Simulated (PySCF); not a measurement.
**CH3FOSi: one change and its effect**

System: CH3FOSi.
Method of the first run: TDDFT PBE0/6-31G*, vertical, gas phase, core orbitals frozen in the response (PySCF 2.14.0).

The geometry comes from this level: PBE0-D3(BJ)/def2-SVP. Text and figures count atoms from 1; the logs count them from 0 in places.

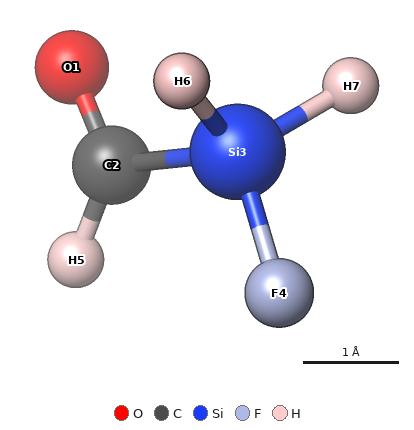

Figure 1. The input geometry (ball-and-stick view, seen at a tilt; atoms are numbered from 1 in the order of the input). Bond lengths as drawn: C–H 1.13 Å, C–O 1.21 Å, C–Si 1.92 Å, F–Si 1.63 Å and H–Si 1.49 Å.

## Input, the first run
```
{"job": {"kind": "uv", "xc": "PBE0", "basis": "6-31G*"}, "charge": 0, "multiplicity": 1}
O      1.759133    -0.980617    -0.158308
C      1.139680     0.055522    -0.166402
Si    -0.759079    -0.051576     0.100883
F     -1.411034     1.437374     0.053142
H      1.664636     1.038081    -0.324838
H     -1.014050    -0.654177     1.436251
H     -1.345187    -0.873877    -0.990555
```

The first line tells a small driver script what to run in PySCF; the rest is the geometry in Å.

Command:
```bash
OMP_NUM_THREADS=1 python <driver script> task.json out
```

Hardware: 1 CPU thread, shared host.

## Output (the first run)
```
coarse grid: 6744 points
cycle   1  E = -503.9986559718  dE =  3.493e-01  |g| = 8.741e-01  |ddm| = 2.459e+00
cycle   2  E = -503.4943205141  dE =  5.043e-01  |g| = 1.813e+00  |ddm| = 1.987e+00
cycle   3  E = -504.1426054758  dE = -6.483e-01  |g| = 1.750e-01  |ddm| = 1.440e+00
cycle   4  E = -504.1471062135  dE = -4.501e-03  |g| = 9.013e-02  |ddm| = 1.747e-01
cycle   5  E = -504.1484861787  dE = -1.380e-03  |g| = 1.037e-02  |ddm| = 6.081e-02
cycle   6  E = -504.1485091773  dE = -2.300e-05  |g| = 3.718e-03  |ddm| = 9.950e-03
cycle   7  E = -504.1485123975  dE = -3.220e-06  |g| = 8.637e-04  |ddm| = 4.056e-03
final grid: 62064 points
cycle   8  E = -504.1199982536  dE =  3.303e-06  |g| = 8.950e-03  |ddm| = 1.033e-02
cycle   9  E = -504.1199449431  dE =  5.331e-05  |g| = 1.876e-02  |ddm| = 1.663e-02
cycle  10  E = -504.1200139534  dE = -6.901e-05  |g| = 6.732e-04  |ddm| = 1.183e-02
cycle  11  E = -504.1200140678  dE = -1.144e-07  |g| = 8.546e-05  |ddm| = 7.201e-04
cycle  12  E = -504.1200140687  dE = -9.142e-10  |g| = 5.909e-05  |ddm| = 1.038e-04
cycle  13  E = -504.1200140692  dE = -5.532e-10  |g| = 1.062e-05  |ddm| = 4.624e-05
converged SCF energy = -504.1200140692

Static polarisability (au): isotropic 32.699, principal 26.339 33.936 37.822

Singlet excitations
state   eV       nm        f      main configurations
  1   3.3018    375.5   0.00102   H->L 0.99
  2   6.0802    203.9   0.00058   H->L+1 0.98
  3   7.2060    172.1   0.01527   H-1->L 0.90, H->L+2 0.09
  4   7.6915    161.2   0.19728   H->L+2 0.90
  5   7.8406    158.1   0.00423   H-2->L 0.90
  6   8.4817    146.2   0.00149   H-1->L+1 0.99
  7   8.8115    140.7   0.11621   H->L+3 0.94
  8   8.9979    137.8   0.00276   H-6->L 0.56, H-4->L 0.26, H-7->L 0.13
  9   9.4113    131.7   0.04131   H-3->L 0.65, H-5->L 0.16, H->L+5 0.09
 10   9.4607    131.1   0.00208   H->L+4 0.89

Triplet excitations (Tamm-Dancoff, eV): 2.5428 5.5235 5.7459 6.9583
```

For the second run the input was changed thus:
```diff
-"basis": "6-31G*"
+"basis": "def2-SVP"
```

What does this change do to the results?

The total energy of the second run is 146.8 kcal/mol higher, which measures the change of settings and not a stability. The HOMO goes from −7.20 to −7.32 eV. The LUMO goes from −1.60 to −1.80 eV. The dipole moment goes from 0.76 to 0.73 D. The lowest excitation goes from 3.30 to 3.24 eV. The strongest computed line goes from 7.69 to 8.25 eV (the strongest in each run, whichever transition that is). The number of SCF iterations is the same. The basis functions go from 66 to 75.

## Output (the second run)
```
coarse grid: 6744 points
cycle   1  E = -503.6679853703  dE =  3.233e-01  |g| = 8.698e-01  |ddm| = 2.656e+00
cycle   2  E = -503.1581661414  dE =  5.098e-01  |g| = 1.815e+00  |ddm| = 2.117e+00
cycle   3  E = -503.8116186488  dE = -6.535e-01  |g| = 1.718e-01  |ddm| = 1.528e+00
cycle   4  E = -503.8158551285  dE = -4.236e-03  |g| = 9.199e-02  |ddm| = 1.829e-01
cycle   5  E = -503.8173078163  dE = -1.453e-03  |g| = 9.979e-03  |ddm| = 6.545e-02
cycle   6  E = -503.8173282046  dE = -2.039e-05  |g| = 3.626e-03  |ddm| = 1.001e-02
cycle   7  E = -503.8173312962  dE = -3.092e-06  |g| = 8.917e-04  |ddm| = 4.276e-03
final grid: 62064 points
cycle   8  E = -503.8859959001  dE =  4.882e-06  |g| = 9.469e-03  |ddm| = 1.223e-02
cycle   9  E = -503.8859345199  dE =  6.138e-05  |g| = 2.003e-02  |ddm| = 1.878e-02
cycle  10  E = -503.8860132509  dE = -7.873e-05  |g| = 4.493e-04  |ddm| = 1.328e-02
cycle  11  E = -503.8860133034  dE = -5.245e-08  |g| = 6.721e-05  |ddm| = 5.596e-04
cycle  12  E = -503.8860133045  dE = -1.143e-09  |g| = 2.252e-05  |ddm| = 8.537e-05
cycle  13  E = -503.8860133046  dE = -8.345e-11  |g| = 1.143e-05  |ddm| = 2.329e-05
converged SCF energy = -503.8860133046

Static polarisability (au): isotropic 34.369, principal 28.942 34.908 39.259

Singlet excitations
state   eV       nm        f      main configurations
  1   3.2358    383.2   0.00123   H->L 0.99
  2   6.1745    200.8   0.00457   H->L+1 0.98
  3   7.0826    175.1   0.03604   H-1->L 0.95
  4   7.7225    160.5   0.13352   H->L+2 0.95
  5   7.7875    159.2   0.00460   H-2->L 0.90
  6   8.2462    150.4   0.16084   H->L+3 0.98
  7   8.5354    145.3   0.00568   H-1->L+1 0.99
  8   8.9010    139.3   0.00443   H-6->L 0.46, H-4->L 0.36, H-7->L 0.10
  9   9.1889    134.9   0.00732   H->L+4 0.91
 10   9.2934    133.4   0.01645   H-3->L 0.62, H->L+5 0.24, H-5->L 0.09

Triplet excitations (Tamm-Dancoff, eV): 2.4642 5.4899 5.8173 6.8281
```

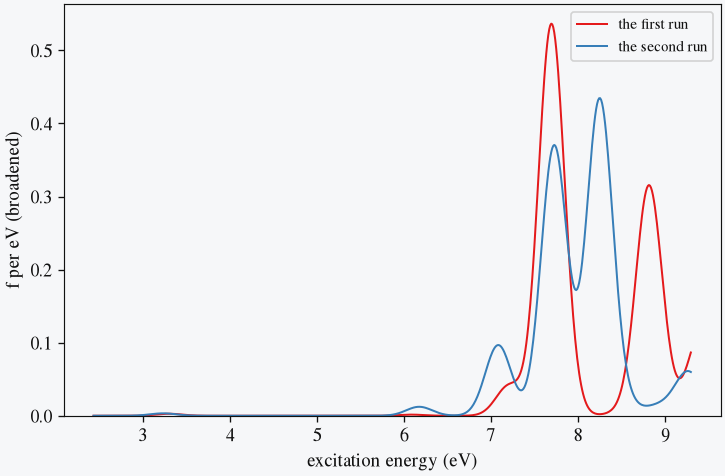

Figure 2. Absorption of the two runs from their computed states, each broadened by a Gaussian of 0.35 eV full width; the range ends where the shorter list of states ends.

## The two runs side by side

```csv
quantity,the first run,the second run
outcome,converged,converged
total energy (hartree),−504.120014,−503.886013
HOMO (eV),−7.20,−7.32
LUMO (eV),−1.60,−1.80
dipole moment (D),0.76,0.73
lowest excitation (eV),3.30,3.24
SCF iterations,13,13
strongest computed line (eV),7.69,8.25
basis functions,66,75
wall time (shared host),4.8 s,5.2 s
```

Hardware for the timed runs behind this: one thread of Intel Xeon Platinum 8259CL. The machines were shared with other jobs.
